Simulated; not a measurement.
# Structure: 1T-SbSI monolayer

1T-SbSI monolayer; a = 4.025 Å in the plane. The picture shows the structure after relaxing cell and atoms with PBE with D3(BJ) dispersion.

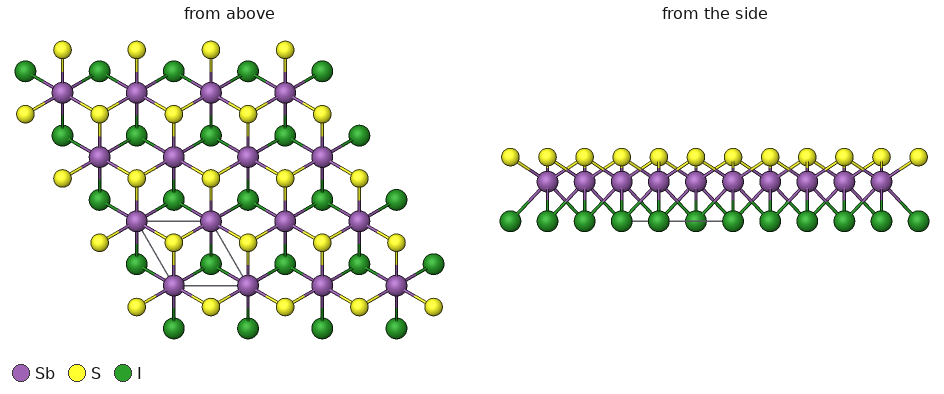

From bottom to top the planes hold I, Sb, S, and the layer measures 3.48 Å from the lowest to the highest nuclei. Around each Sb lie three S and three I, at the corners of a distorted octahedron, three at 2.68 Å and three at 3.16 Å. Seen from above, the upper and lower neighbours of Sb show at different places, turned by about 60°, which tells the octahedron from a prism.

Measured cost: 1.7 min on 2 threads of Arm Neoverse V1, shared host (cell relaxation, PBE-D3(BJ), SbSI, 3 atoms, k-mesh 12×12×1, cutoff 420 eV).
